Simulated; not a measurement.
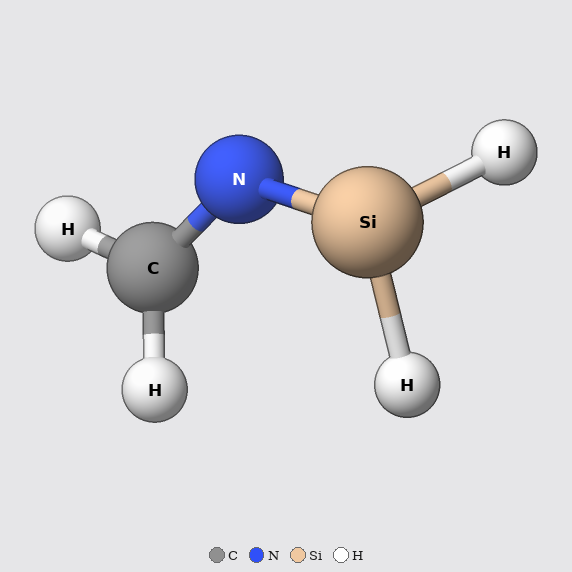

Charge −1, singlet. Computed geometry: PBE0-D4/def2-TZVPD optimisation. No frequency run is at hand to confirm it as a minimum. Method: RKS r2SCAN-D4/def2-TZVPPD.

Computed properties:

The species is CH₄NSi⁻.
- dispersion correction: −3.6 kJ/mol

Cost: the r2SCAN-D4/def2-TZVPPD run behind this (7 atoms in its input) took 3.7 s on 2 threads of Arm Neoverse V2. The host was shared with other jobs. The program was a development build.
